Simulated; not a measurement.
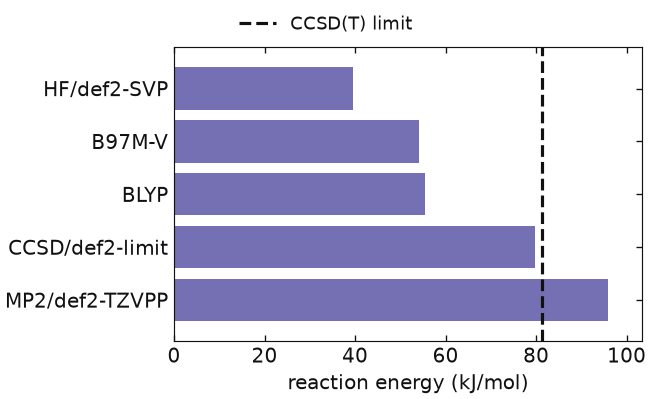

Electronic reaction energy of SiH₂O₂F₂ (O[Si](O)(F)F) + CH₃ ([CH3]) [doublet] → SiHO₂F₂ ([O][Si](O)(F)F) [doublet] + CH₄ (C) (SMILES in brackets) at several levels (functionals in def2-TZVPP unless a basis is named), isolated molecules at PBE0-D4 triple-zeta geometries, minima by their frequencies, no zero-point or thermal terms. The line is frozen-core CCSD(T) at the basis limit (MP2 extrapolated from triple and quadruple zeta, plus CCSD(T) less MP2 in a smaller set). No dispersion term is added to BLYP. The distance of HF/def2-SVP and MP2/def2-TZVPP to the limit includes basis error. The limit lies 7.3 kJ/mol from CCSD(T)/def2-TZVPP, so the line itself is uncertain by a part of that.

> What range do the values span, the line included?

From 39.5 kJ/mol (HF/def2-SVP) to 95.8 kJ/mol (MP2/def2-TZVPP).

> Which level comes closest to the line (CCSD(T) limit), and which misses most?

Closest CCSD/def2-limit (79.7 kJ/mol), against 81.4 kJ/mol; farthest HF/def2-SVP (39.5 kJ/mol).
